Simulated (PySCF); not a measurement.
**C$_{2}$H$_{10}$O$_{2}$SSi$_{2}$: density, localisation and related maps**

```xyz
17

C     3.0741    0.9907   -0.0175
S     1.6175    0.4075    0.8992
Si    0.6439   -0.7354   -0.6547
C    -0.9325   -1.4129    0.1202
Si   -2.2308   -0.0998    0.5810
O    -3.2195    0.0142   -0.7005
O    -1.6031    1.3843    0.8042
H     3.6697    1.5801    0.6716
H     2.7556    1.6036   -0.8549
H     3.6473    0.1381   -0.3683
H     0.4483    0.1805   -1.7783
H     1.5941   -1.7818   -1.0447
H    -1.3803   -2.1213   -0.5715
H    -0.6724   -1.9767    1.0147
H    -2.9805   -0.4964    1.7727
H    -3.6503    0.8468   -0.8745
H    -0.7882    1.4905    1.2905
```

Geometry: GFN2-xTB.

Theory: PySCF 2.14.0, PBE0/pcSseg-1, SCF density, gas phase, non-relativistic.

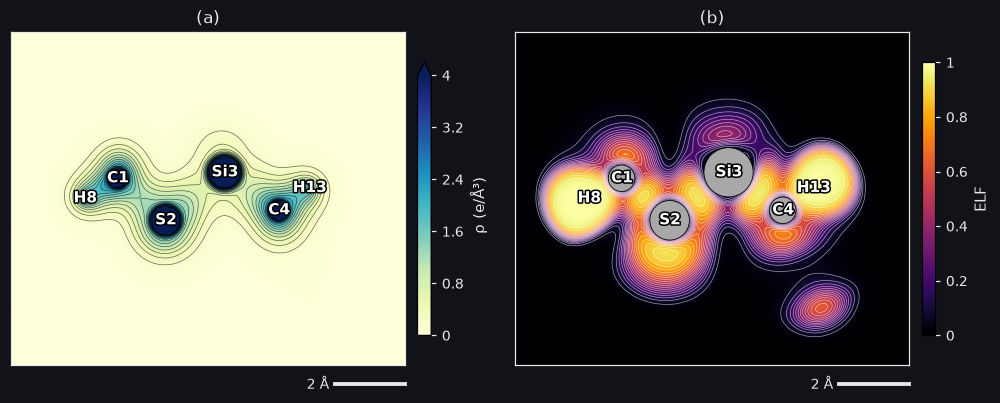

Figure 1. (a) total electron density; (b) ELF on the plane of atoms S2, Si3 and C4. Grey discs cover the atomic cores in the ELF map.

What do the fields say about this system?

The plane passes through C, S, Si and H nuclei. C–S (1.82 Å): ρ is about 1.2 e/Å³ halfway; the ELF peaks at about 0.90 between the atoms, as expected for a covalent bond. C–Si (1.88 Å): ρ at the midpoint is about 0.92 e/Å³; the ELF peaks at about 0.95 between the atoms; a covalent bond. Si–S (2.16 Å): the density is about 0.83 e/Å³ at the midpoint; the ELF peaks at about 0.95 between the atoms; localised, covalent bonding. C–H (1.08 Å): ρ is about 2 e/Å³ halfway; the ELF climbs to about 1 towards the hydrogen, as it does in any bond to H (a covalent bond by its length). The ELF also peaks beside S2, away from the bonds: lone-pair regions.

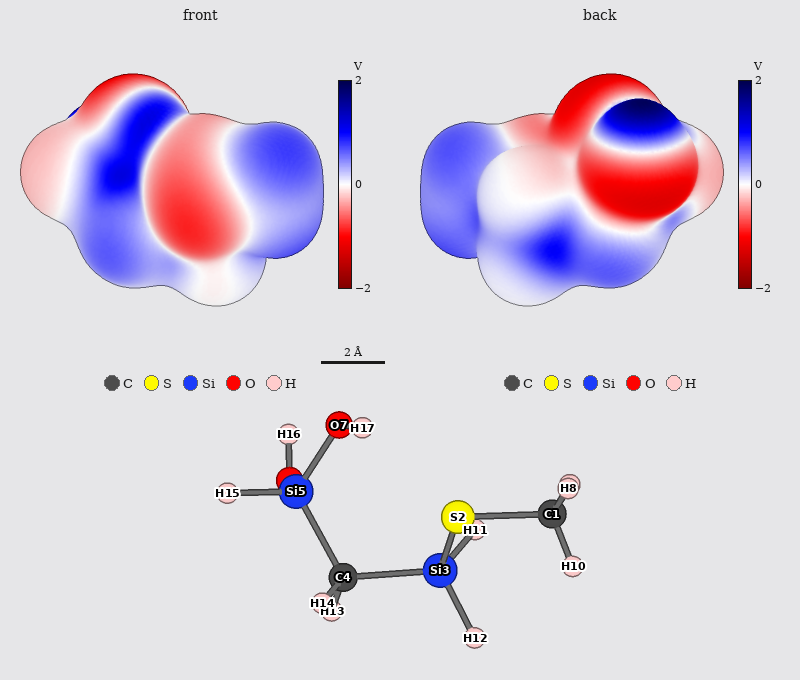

Figure 2. The molecular electrostatic potential painted on the density surface at 0.001 e/bohr³, seen from the front and from behind; the colour scale runs from red (negative) to blue (positive). The bare structure is drawn below in the same view.

Which sites attract a positive test charge, and which a negative one?

A positive charge is drawn to the negative regions and a negative charge to the positive ones. The most negative region (about −1.2 V, or −28 kcal/mol for a unit charge) lies over O6, the most positive (about +1.8 V, or +42 kcal/mol for a unit charge) over H16. O6 is a likely acceptor of a hydrogen bond.

What dipole moment does the calculation give?

Its dipole moment is 1.44 D.

The PBE0/pcSseg-1 NMR shielding run behind this (17 atoms in its input) needed 2 min on one thread of Intel Xeon at 2.5 GHz, with a peak memory of 0.84 GiB. The host was shared with other jobs.
